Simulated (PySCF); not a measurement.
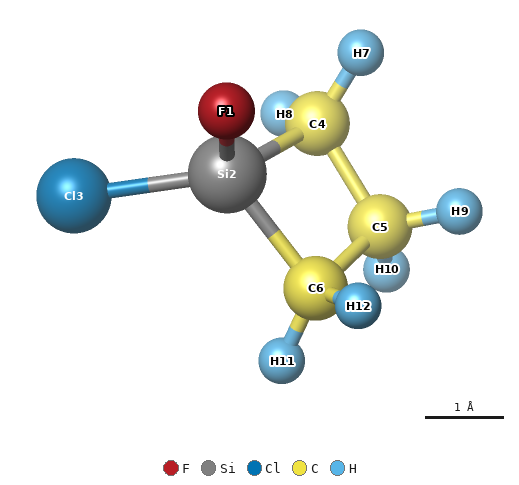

The input geometry of the first run (ball-and-stick view, seen at a tilt; atoms are numbered from 1 in the order of the input).

## Two runs on C3H6ClFSi

System: C3H6ClFSi, SMILES F[Si]1(Cl)CCC1.
Method of the first run: TDDFT PBE0/def2-SVP, vertical, gas phase, core orbitals frozen in the response (PySCF 2.14.0).

The geometry comes from this level: PBE0-D3(BJ)/def2-SVP. Text and figures count atoms from 1; the logs count them from 0 in places.

## Input, the first run
```
{"job": {"kind": "uv", "xc": "PBE0", "basis": "def2-SVP"}, "charge": 0, "multiplicity": 1}
F      2.444693     0.140997     0.759685
Si     1.215562    -0.001464    -0.290665
Cl     2.079225    -0.162898    -2.154499
C     -0.115535    -1.224279     0.173169
C     -1.073520     0.003075     0.325683
C     -0.177064     1.220900    -0.075027
H      0.046498    -1.797312     1.097710
H     -0.413974    -1.926252    -0.618851
H     -1.442072     0.099233     1.357351
H     -1.953833    -0.085902    -0.327229
H     -0.507312     1.745580    -0.982890
H     -0.039223     1.965478     0.722762
```

The first line tells a small driver script what to run in PySCF; the rest is the geometry in Å.

Launched with:
```bash
OMP_NUM_THREADS=1 python <driver script> task.json out
```

Hardware: 1 CPU thread, shared host.

## Output (the first run)
```
coarse grid: 11312 points
cycle   1  E = -966.4769707432  dE =  5.419e-01  |g| = 6.127e-01  |ddm| = 3.551e+00
cycle   2  E = -966.4253795279  dE =  5.159e-02  |g| = 8.402e-01  |ddm| = 1.384e+00
cycle   3  E = -966.5537918258  dE = -1.284e-01  |g| = 8.591e-02  |ddm| = 7.932e-01
cycle   4  E = -966.5552535292  dE = -1.462e-03  |g| = 2.389e-02  |ddm| = 1.126e-01
cycle   5  E = -966.5553833015  dE = -1.298e-04  |g| = 5.982e-03  |ddm| = 2.722e-02
cycle   6  E = -966.5553922679  dE = -8.966e-06  |g| = 1.465e-03  |ddm| = 9.036e-03
final grid: 101136 points
cycle   7  E = -966.6662606486  dE = -1.599e-05  |g| = 7.655e-03  |ddm| = 2.420e-02
cycle   8  E = -966.6662503006  dE =  1.035e-05  |g| = 9.899e-03  |ddm| = 1.747e-02
cycle   9  E = -966.6662765193  dE = -2.622e-05  |g| = 6.892e-04  |ddm| = 1.002e-02
cycle  10  E = -966.6662766009  dE = -8.161e-08  |g| = 1.851e-04  |ddm| = 7.878e-04
cycle  11  E = -966.6662766065  dE = -5.658e-09  |g| = 4.128e-05  |ddm| = 1.883e-04
cycle  12  E = -966.6662766069  dE = -3.324e-10  |g| = 1.059e-05  |ddm| = 5.704e-05
converged SCF energy = -966.6662766069

Static polarisability (au): isotropic 57.190, principal 50.239 52.832 68.500

Singlet excitations
state   eV       nm        f      main configurations
  1   7.6808    161.4   0.00310   H->L 0.98
  2   8.0848    153.4   0.01798   H-1->L 0.96
  3   8.4281    147.1   0.00059   H->L+1 0.69, H->L+2 0.28
  4   8.6754    142.9   0.09534   H->L+2 0.67, H->L+1 0.28
  5   8.7925    141.0   0.02816   H-1->L+1 0.65, H->L+3 0.22
  6   8.8496    140.1   0.00634   H-2->L 0.79, H-1->L+1 0.15
  7   8.9692    138.2   0.00089   H-1->L+2 0.63, H->L+3 0.16, H-1->L+1 0.12
  8   9.0750    136.6   0.00415   H-3->L 0.95
  9   9.1008    136.2   0.00839   H-1->L+3 0.92
 10   9.2245    134.4   0.14623   H->L+3 0.38, H-2->L+2 0.21, H-2->L+1 0.19

Triplet excitations (Tamm-Dancoff, eV): 7.1164 7.4952 7.7914 7.9760
```

For the second run the input was changed thus:
```diff
-"basis": "def2-SVP"
+"basis": "def2-TZVPD"
```

Predict how the results change.

The total energy of the second run is 325.9 kcal/mol lower, which measures the change of settings and not a stability. The HOMO goes from −8.36 to −8.44 eV. The LUMO goes from 0.80 to 0.15 eV. The dipole moment goes from 2.38 to 2.48 D. The lowest excitation goes from 7.68 to 7.36 eV. The strongest computed line goes from 9.22 to 8.13 eV (the strongest in each run, whichever transition that is). Diffuse functions give room to the loosely bound empty orbitals, which lowers the LUMO. The SCF takes 13 iterations against 12. The basis functions go from 122 to 294.

## Output (the second run)
```
coarse grid: 11312 points
cycle   1  E = -967.1098236299  dE =  5.696e-01  |g| = 6.464e-01  |ddm| = 4.301e+00
cycle   2  E = -967.0463005148  dE =  6.352e-02  |g| = 9.275e-01  |ddm| = 1.647e+00
cycle   3  E = -967.1872914593  dE = -1.410e-01  |g| = 9.744e-02  |ddm| = 8.325e-01
cycle   4  E = -967.1889164482  dE = -1.625e-03  |g| = 3.459e-02  |ddm| = 1.273e-01
cycle   5  E = -967.1891417778  dE = -2.253e-04  |g| = 7.748e-03  |ddm| = 3.674e-02
cycle   6  E = -967.1891559288  dE = -1.415e-05  |g| = 2.337e-03  |ddm| = 1.408e-02
cycle   7  E = -967.1891569867  dE = -1.058e-06  |g| = 5.702e-04  |ddm| = 3.664e-03
final grid: 101136 points
cycle   8  E = -967.1856771289  dE = -5.624e-05  |g| = 7.122e-03  |ddm| = 2.389e-01
cycle   9  E = -967.1856719401  dE =  5.189e-06  |g| = 8.289e-03  |ddm| = 1.685e-02
cycle  10  E = -967.1856883652  dE = -1.643e-05  |g| = 7.320e-04  |ddm| = 8.253e-03
cycle  11  E = -967.1856884755  dE = -1.103e-07  |g| = 2.062e-04  |ddm| = 1.216e-03
cycle  12  E = -967.1856884841  dE = -8.627e-09  |g| = 6.826e-05  |ddm| = 3.272e-04
cycle  13  E = -967.1856884850  dE = -8.836e-10  |g| = 1.976e-05  |ddm| = 1.096e-04
converged SCF energy = -967.1856884850

Static polarisability (au): isotropic 72.061, principal 63.228 67.814 85.140

Singlet excitations
state   eV       nm        f      main configurations
  1   7.3567    168.5   0.00031   H->L+1 0.77, H->L+2 0.16
  2   7.5052    165.2   0.07957   H->L 0.93
  3   7.6392    162.3   0.00004   H->L+2 0.78, H->L+1 0.16
  4   7.7012    161.0   0.01086   H-1->L+1 0.69, H-1->L+2 0.18, H-1->L 0.08
  5   7.7659    159.7   0.00314   H-1->L 0.74, H-1->L+1 0.17
  6   8.0055    154.9   0.07853   H-1->L+2 0.50, H->L+3 0.19, H-1->L 0.15
  7   8.1314    152.5   0.21552   H->L+3 0.72, H-1->L+2 0.21
  8   8.2564    150.2   0.00865   H-1->L+3 0.91
  9   8.4263    147.1   0.00096   H->L+4 0.90
 10   8.4791    146.2   0.01523   H-2->L 0.61, H-2->L+2 0.24

Triplet excitations (Tamm-Dancoff, eV): 6.8347 7.1818 7.1859 7.3950
```

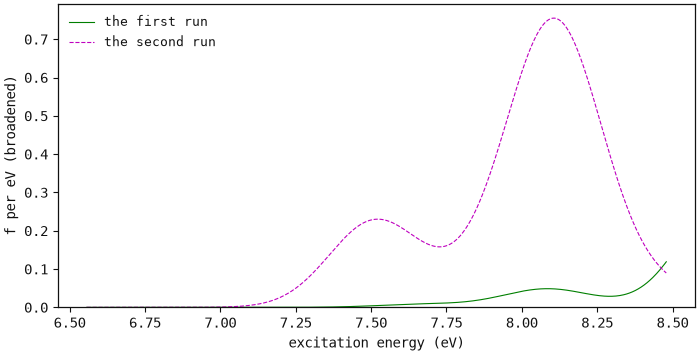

Absorption of the two runs from their computed states, each broadened by a Gaussian of 0.35 eV full width; the range ends where the shorter list of states ends.

## The two runs side by side

| quantity | the first run | the second run |
| --- | --- | --- |
| outcome | converged | converged |
| total energy (hartree) | −966.666277 | −967.185688 |
| HOMO (eV) | −8.36 | −8.44 |
| LUMO (eV) | 0.80 | 0.15 |
| dipole moment (D) | 2.38 | 2.48 |
| lowest excitation (eV) | 7.68 | 7.36 |
| SCF iterations | 12 | 13 |
| strongest computed line (eV) | 9.22 | 8.13 |
| basis functions | 122 | 294 |
| wall time (shared host) | 15 s | 66 s |

Hardware used for the timed runs behind this: one thread of Arm Neoverse V1. The machines were shared with other jobs.
